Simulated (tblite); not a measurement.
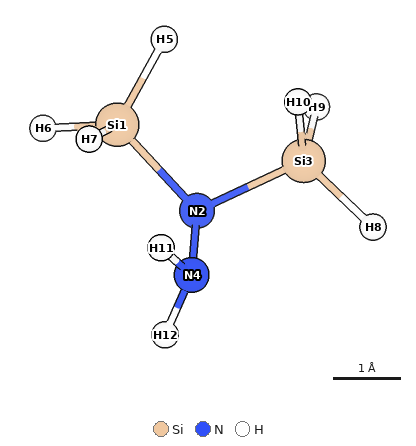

**Figure 1.** The starting structure (ball-and-stick view, seen at a tilt; atoms are numbered from 1 in the order of the input). Bond lengths as drawn: H–N 1.04 to 1.05 Å, H–Si 1.46 to 1.48 Å, N–N 1.39 Å and N–Si 1.79 to 1.81 Å.

## Si2N2H8: geometry relaxation (part 1 of 2)

The run: geometry relaxation of Si2N2H8, SMILES NN([SiH3])[SiH3]. Method and program: GFN2-xTB geometry optimisation, gas phase (tblite 0.8.0).

## Output
```
step      E/eV     max force
  0    -363.38045    2.719
  1    -363.54224    1.025
  2    -363.59944    0.845
  3    -363.69681    0.965
  4    -363.74437    0.675
  5    -363.79505    0.662
  6    -363.83584    0.737
  7    -363.90479    0.785
  8    -363.96158    0.738
  9    -364.00093    0.506
 10    -364.03831    0.551
 11    -364.07203    0.699
 12    -364.11304    0.804
 13    -364.15580    0.537
 14    -364.18509    0.386
 15    -364.19608    0.295
 16    -364.20359    0.208
 17    -364.20938    0.215
 18    -364.21452    0.251
 19    -364.22009    0.282
 20    -364.22612    0.268
 21    -364.23325    0.148
 22    -364.23561    0.119
 23    -364.23765    0.147
 24    -364.23916    0.143
 25    -364.24037    0.083
 26    -364.24095    0.057
 27    -364.24132    0.049
 28    -364.24173    0.068
 29    -364.24220    0.085
 30    -364.24263    0.061
 31    -364.24296    0.046
 32    -364.24329    0.049
 33    -364.24366    0.070
 34    -364.24397    0.060
 35    -364.24414    0.028
 36    -364.24424    0.028
 37    -364.24432    0.028
 38    -364.24441    0.031
 39    -364.24449    0.020
 40    -364.24454    0.020
 41    -364.24460    0.022
 42    -364.24469    0.030
 43    -364.24482    0.039
 44    -364.24500    0.038
 45    -364.24519    0.034
 46    -364.24537    0.041
 47    -364.24552    0.037
 48    -364.24566    0.032
 49    -364.24584    0.046
 50    -364.24610    0.062
 51    -364.24641    0.068
 52    -364.24667    0.050
 53    -364.24686    0.035
 54    -364.24704    0.049
 55    -364.24736    0.078
 56    -364.24798    0.121
 57    -364.24894    0.139
 58    -364.24995    0.112
 59    -364.25066    0.054
 60    -364.25105    0.062
 61    -364.25147    0.100
 62    -364.25214    0.125
 63    -364.25315    0.143
 64    -364.25416    0.115
 65    -364.25541    0.065
 66    -364.25590    0.085
 67    -364.25648    0.098
 68    -364.25740    0.119
 69    -364.25872    0.152
 70    -364.26044    0.159
 71    -364.26192    0.122
 72    -364.26322    0.078
 73    -364.26385    0.075
 74    -364.26463    0.089
 75    -364.26555    0.108
 76    -364.26671    0.098
 77    -364.26756    0.055
 78    -364.26786    0.050
 79    -364.26768    0.059
 80    -364.26806    0.031
 81    -364.26814    0.030
 82    -364.26855    0.029
 83    -364.26864    0.029
 84    -364.26881    0.030
 85    -364.26894    0.032
 86    -364.26906    0.029
 87    -364.26914    0.025
 88    -364.26922    0.025
 89    -364.26929    0.026
 90    -364.26938    0.024
 91    -364.26949    0.031
 92    -364.26962    0.037
 93    -364.26980    0.039
 94    -364.26998    0.043
 95    -364.27015    0.042
 96    -364.27029    0.032
 97    -364.27042    0.026
 98    -364.27057    0.033
 99    -364.27074    0.041
100    -364.27092    0.042
101    -364.27108    0.042
102    -364.27124    0.044
103    -364.27144    0.042
104    -364.27165    0.047
105    -364.27189    0.044
106    -364.27215    0.039
107    -364.27241    0.043
108    -364.27269    0.043
109    -364.27300    0.059
110    -364.27323    0.041
111    -364.27342    0.035
112    -364.27353    0.020
113    -364.27360    0.020
114    -364.27364    0.023
115    -364.27373    0.032
116    -364.27383    0.036
117    -364.27392    0.026
118    -364.27399    0.026
119    -364.27405    0.027
120    -364.27411    0.028
121    -364.27417    0.028
122    -364.27422    0.017
123    -364.27427    0.017
124    -364.27431    0.020
125    -364.27439    0.030
126    -364.27449    0.036
127    -364.27458    0.029
128    -364.27466    0.022
129    -364.27473    0.024
130    -364.27481    0.034
131    -364.27490    0.028
132    -364.27501    0.042
133    -364.27515    0.042
134    -364.27537    0.039
135    -364.27565    0.041
136    -364.27583    0.039
137    -364.27602    0.037
138    -364.27612    0.035
139    -364.27621    0.027
140    -364.27627    0.026
141    -364.27631    0.026
142    -364.27634    0.026
143    -364.27638    0.020
144    -364.27641    0.015
145    -364.27644    0.020
146    -364.27647    0.027
147    -364.27651    0.020
148    -364.27653    0.010
149    -364.27654    0.009
150    -364.27655    0.008
151    -364.27656    0.007
```

## Trajectory as extended XYZ (Å, eV, eV/Å), 27 frames, from step=0 to step=151
```
12
Properties=species:S:1:pos:R:3:forces:R:3 step=0 energy=-363.38045
Si   -0.7141    1.2957    0.1572    0.6040   0.0180  -0.8120
N    -0.1784   -0.1999   -0.7112    1.1640   2.3020   0.8610
Si    1.4989   -0.5076   -0.1631    0.0400   0.2670  -0.5120
N    -0.9196   -1.2746   -0.2296   -1.2930  -2.1640   0.5780
H     0.4957    1.9661    0.6654   -0.3860   0.1510  -0.1110
H    -1.4881    2.1567   -0.7245   -0.0670  -0.1010  -0.0740
H    -1.5016    0.8438    1.3081   -0.0890   0.1020   0.0670
H     1.9117   -1.8775   -0.4307   -0.2220   0.0230  -0.0200
H     2.3185    0.4710   -0.9132   -0.1630  -0.2170   0.1860
H     1.5533   -0.1873    1.2758    0.2450  -0.2850  -0.0790
H    -1.3244   -1.0182    0.6894   -0.2560  -0.8740  -1.0040
H    -1.5922   -1.6539   -0.9369    0.4230   0.7780   0.9200
12
Properties=species:S:1:pos:R:3:forces:R:3 step=6 energy=-363.83584
Si   -0.7188    1.3506    0.1449    0.1770  -0.2150  -0.1920
N    -0.1373   -0.1676   -0.5234    0.1410   0.3920   0.0660
Si    1.5428   -0.5030   -0.1735    0.0910   0.0320  -0.0320
N    -0.8609   -1.3689   -0.2053   -0.7360  -0.0210   0.0320
H     0.4511    2.0571    0.6509   -0.0880   0.2220  -0.0950
H    -1.5184    2.1404   -0.7831   -0.0010  -0.1140  -0.1370
H    -1.5051    0.9031    1.2799   -0.3650   0.0720   0.3150
H     1.8459   -1.8847   -0.4589   -0.0550  -0.1810  -0.1850
H     2.3276    0.4740   -0.9187    0.0260   0.0120  -0.0550
H     1.6465   -0.2650    1.2555    0.4040  -0.0600   0.3550
H    -1.4275   -1.1955    0.6216    0.2210  -0.1460   0.4470
H    -1.5859   -1.5263   -0.9034    0.1840   0.0060  -0.5200
12
Properties=species:S:1:pos:R:3:forces:R:3 step=12 energy=-364.11304
Si   -0.7502    1.3764    0.1644   -0.5550   0.0390   0.5810
N    -0.0936   -0.1628   -0.2511   -0.1310  -0.4980  -0.1390
Si    1.6051   -0.5325   -0.1292    0.0280  -0.1680   0.4090
N    -0.9249   -1.3484   -0.2234    0.4030   0.0800  -0.1130
H     0.3370    2.2408    0.5744    0.1590   0.0720   0.0130
H    -1.5240    2.0285   -0.8869   -0.0780  -0.1280  -0.1870
H    -1.6361    1.0541    1.3157    0.0450   0.2030  -0.2040
H     1.7435   -1.9132   -0.5722    0.0150   0.0520  -0.0490
H     2.3331    0.4525   -0.9285   -0.0140  -0.0210  -0.0020
H     1.9623   -0.3963    1.3079    0.1340  -0.0560  -0.2940
H    -1.4496   -1.4234    0.6502    0.0210   0.2430  -0.3410
H    -1.5426   -1.3615   -1.0348   -0.0260   0.1820   0.3250
12
Properties=species:S:1:pos:R:3:forces:R:3 step=18 energy=-364.21452
Si   -0.8039    1.3800    0.2161   -0.0780   0.0280   0.0650
N    -0.0755   -0.1684   -0.0906    0.1560   0.1150   0.0200
Si    1.6212   -0.5696   -0.0724    0.1070   0.0760  -0.1310
N    -0.8834   -1.3436   -0.2530    0.0150   0.0700   0.0190
H     0.2716    2.3192    0.5278   -0.0450  -0.1540   0.0370
H    -1.5324    1.8854   -0.9616   -0.0230  -0.1810   0.0430
H    -1.7490    1.1855    1.3364    0.0700   0.0440  -0.1340
H     1.6932   -1.9070   -0.6373    0.0110  -0.0480   0.0280
H     2.3148    0.4136   -0.9112   -0.0040   0.0140   0.0230
H     2.1782   -0.4893    1.2833   -0.0330  -0.0370   0.0250
H    -1.4515   -1.4857    0.5744   -0.0780   0.0000   0.2250
H    -1.5234   -1.2061   -1.0256   -0.0980   0.0740  -0.2200
12
Properties=species:S:1:pos:R:3:forces:R:3 step=24 energy=-364.23916
Si   -0.8208    1.3701    0.2298    0.0870  -0.0150  -0.1120
N    -0.0499   -0.1550   -0.0732    0.0020  -0.0250   0.0580
Si    1.6451   -0.5721   -0.0823   -0.0340   0.0450  -0.0770
N    -0.8881   -1.3079   -0.2554   -0.0350  -0.0040   0.0140
H     0.2651    2.2818    0.5452    0.0040   0.0510   0.0200
H    -1.5590    1.7710   -0.9771   -0.0180  -0.0350   0.0120
H    -1.7831    1.2248    1.3277   -0.0070  -0.0530   0.0370
H     1.6956   -1.9181   -0.6364    0.0120   0.0260  -0.0020
H     2.3240    0.4286   -0.9118    0.0160  -0.0240   0.0170
H     2.2060   -0.5229    1.2722   -0.0030  -0.0070   0.0460
H    -1.4528   -1.4510    0.5806   -0.0080   0.0270  -0.0310
H    -1.5222   -1.1353   -1.0327   -0.0150   0.0140   0.0190
12
Properties=species:S:1:pos:R:3:forces:R:3 step=30 energy=-364.24263
Si   -0.8107    1.3687    0.2219   -0.0230   0.0050   0.0130
N    -0.0472   -0.1627   -0.0545    0.0040   0.0230  -0.0300
Si    1.6470   -0.5680   -0.0865    0.0140  -0.0350   0.0480
N    -0.8964   -1.3047   -0.2539    0.0020   0.0230   0.0090
H     0.2611    2.2957    0.5493   -0.0180   0.0090  -0.0260
H    -1.5679    1.7444   -0.9815    0.0200  -0.0100  -0.0010
H    -1.7737    1.2122    1.3217    0.0090  -0.0220   0.0140
H     1.7000   -1.9103   -0.6418    0.0110  -0.0310  -0.0340
H     2.3343    0.4270   -0.9102    0.0180   0.0270  -0.0160
H     2.2043   -0.5299    1.2722   -0.0030   0.0080   0.0080
H    -1.4637   -1.4428    0.5804   -0.0310   0.0000  -0.0160
H    -1.5274   -1.1153   -1.0304   -0.0040   0.0030   0.0290
12
Properties=species:S:1:pos:R:3:forces:R:3 step=36 energy=-364.24424
Si   -0.8101    1.3664    0.2236   -0.0090  -0.0050   0.0090
N    -0.0421   -0.1616   -0.0566    0.0050  -0.0090   0.0090
Si    1.6510   -0.5736   -0.0831    0.0100  -0.0070   0.0070
N    -0.9022   -1.2965   -0.2505    0.0060  -0.0110  -0.0110
H     0.2501    2.3091    0.5393   -0.0030   0.0090  -0.0110
H    -1.5651    1.7232   -0.9849   -0.0170   0.0120  -0.0100
H    -1.7666    1.1948    1.3270    0.0060   0.0010   0.0080
H     1.7088   -1.9102   -0.6563    0.0010  -0.0040   0.0060
H     2.3406    0.4246   -0.9050    0.0010   0.0080   0.0090
H     2.2041   -0.5310    1.2783   -0.0090  -0.0150  -0.0140
H    -1.4764   -1.4305    0.5802    0.0140   0.0220   0.0090
H    -1.5323   -1.1004   -1.0254   -0.0050  -0.0020  -0.0120
12
Properties=species:S:1:pos:R:3:forces:R:3 step=42 energy=-364.24469
Si   -0.8120    1.3645    0.2229    0.0110  -0.0030  -0.0060
N    -0.0398   -0.1615   -0.0608    0.0070   0.0080  -0.0160
Si    1.6529   -0.5766   -0.0831   -0.0020   0.0140  -0.0270
N    -0.9024   -1.2957   -0.2513   -0.0020   0.0160   0.0120
H     0.2447    2.3138    0.5307    0.0010   0.0040  -0.0050
H    -1.5706    1.7223   -0.9841   -0.0180  -0.0020   0.0060
H    -1.7606    1.1880    1.3329    0.0050   0.0040  -0.0020
H     1.7134   -1.9135   -0.6576   -0.0030   0.0150   0.0070
H     2.3437    0.4280   -0.8989   -0.0080  -0.0180   0.0210
H     2.1991   -0.5379    1.2796    0.0050  -0.0160   0.0100
H    -1.4747   -1.4171    0.5826   -0.0060  -0.0170  -0.0060
H    -1.5338   -1.1001   -1.0262    0.0110  -0.0060   0.0050
12
Properties=species:S:1:pos:R:3:forces:R:3 step=48 energy=-364.24566
Si   -0.8147    1.3662    0.2165   -0.0030   0.0250  -0.0020
N    -0.0340   -0.1546   -0.0714   -0.0150   0.0090   0.0030
Si    1.6556   -0.5811   -0.0812   -0.0100  -0.0020   0.0190
N    -0.8995   -1.2884   -0.2484    0.0110  -0.0220  -0.0120
H     0.2294    2.3354    0.5023    0.0200  -0.0020  -0.0030
H    -1.6007    1.7156   -0.9764   -0.0030  -0.0220   0.0090
H    -1.7427    1.1833    1.3426    0.0010   0.0060   0.0030
H     1.7164   -1.9140   -0.6613   -0.0110  -0.0060  -0.0300
H     2.3521    0.4322   -0.8752    0.0170   0.0140  -0.0070
H     2.1996   -0.5760    1.2829   -0.0050   0.0050   0.0250
H    -1.4753   -1.4058    0.5837    0.0100   0.0090   0.0020
H    -1.5265   -1.0986   -1.0275   -0.0120  -0.0140  -0.0070
12
Properties=species:S:1:pos:R:3:forces:R:3 step=54 energy=-364.24704
Si   -0.8150    1.3746    0.2096   -0.0020  -0.0300  -0.0020
N    -0.0314   -0.1415   -0.1000    0.0130  -0.0190   0.0050
Si    1.6543   -0.5838   -0.0744    0.0160  -0.0140   0.0190
N    -0.8932   -1.2832   -0.2487   -0.0060   0.0110   0.0050
H     0.2293    2.3531    0.4661   -0.0080  -0.0150  -0.0150
H    -1.6453    1.6963   -0.9594    0.0050   0.0060  -0.0110
H    -1.7144    1.1780    1.3572    0.0100   0.0280   0.0210
H     1.7162   -1.9076   -0.6797   -0.0110   0.0250  -0.0150
H     2.3692    0.4392   -0.8407    0.0090   0.0060   0.0170
H     2.1808   -0.6157    1.3001   -0.0350   0.0130  -0.0310
H    -1.4669   -1.3787    0.5874   -0.0020  -0.0170   0.0030
H    -1.5238   -1.1167   -1.0309    0.0120   0.0070   0.0040
12
Properties=species:S:1:pos:R:3:forces:R:3 step=60 energy=-364.25105
Si   -0.8237    1.3762    0.1898    0.0020   0.0310   0.0150
N    -0.0190   -0.1255   -0.1294   -0.0270   0.0070   0.0160
Si    1.6582   -0.5937   -0.0563   -0.0260   0.0250  -0.0500
N    -0.8744   -1.2764   -0.2456   -0.0140  -0.0020   0.0010
H     0.2053    2.3898    0.3436    0.0220   0.0020  -0.0290
H    -1.7465    1.6352   -0.9262    0.0350  -0.0220   0.0090
H    -1.6288    1.2185    1.4117   -0.0050   0.0020   0.0060
H     1.6920   -1.8673   -0.7623    0.0510  -0.0070   0.0160
H     2.4250    0.4589   -0.7254   -0.0140   0.0150   0.0180
H     2.1229   -0.7161    1.3322   -0.0120  -0.0250   0.0000
H    -1.4511   -1.3519    0.5903    0.0010  -0.0220  -0.0030
H    -1.5001   -1.1334   -1.0358   -0.0120  -0.0050   0.0010
12
Properties=species:S:1:pos:R:3:forces:R:3 step=66 energy=-364.25590
Si   -0.8305    1.3918    0.1815    0.0270  -0.0090  -0.0140
N    -0.0212   -0.1045   -0.1464    0.0180  -0.0290  -0.0110
Si    1.6480   -0.5927   -0.0521    0.0140  -0.0510   0.0660
N    -0.8594   -1.2699   -0.2427   -0.0130  -0.0050  -0.0080
H     0.1884    2.4275    0.1821    0.0050   0.0030   0.0030
H    -1.8322    1.5570   -0.8807   -0.0120   0.0120   0.0090
H    -1.5314    1.2761    1.4706   -0.0060   0.0310  -0.0110
H     1.7044   -1.8167   -0.8404    0.0450   0.0100  -0.0230
H     2.4712    0.4928   -0.5809   -0.0430   0.0480  -0.0210
H     2.0412   -0.8476    1.3417   -0.0070  -0.0130  -0.0020
H    -1.4358   -1.3468    0.5927    0.0020  -0.0020   0.0030
H    -1.4829   -1.1528   -1.0387   -0.0280   0.0050   0.0090
12
Properties=species:S:1:pos:R:3:forces:R:3 step=72 energy=-364.26322
Si   -0.8128    1.3948    0.1703   -0.0610  -0.0090   0.0160
N    -0.0220   -0.1153   -0.1495   -0.0040   0.0120   0.0020
Si    1.6466   -0.6033   -0.0345   -0.0020   0.0290  -0.0490
N    -0.8630   -1.2783   -0.2471    0.0150  -0.0080   0.0010
H     0.1909    2.4411    0.0690    0.0160  -0.0300   0.0090
H    -1.8748    1.5066   -0.8375   -0.0120   0.0140  -0.0400
H    -1.4706    1.3659    1.4904    0.0640  -0.0150  -0.0350
H     1.7750   -1.7650   -0.9082    0.0010   0.0290   0.0020
H     2.4353    0.5477   -0.4829   -0.0280  -0.0430   0.0590
H     1.9794   -0.9590    1.3506    0.0330   0.0050   0.0090
H    -1.4241   -1.3690    0.5972   -0.0080   0.0050   0.0040
H    -1.4999   -1.1520   -1.0311   -0.0150   0.0110   0.0210
```

Timing: the GFN2-xTB geometry optimisation behind this (12 atoms in its input) took 1.2 s of wall time on one thread of Intel Xeon 6975P-C. The host was shared with other jobs.
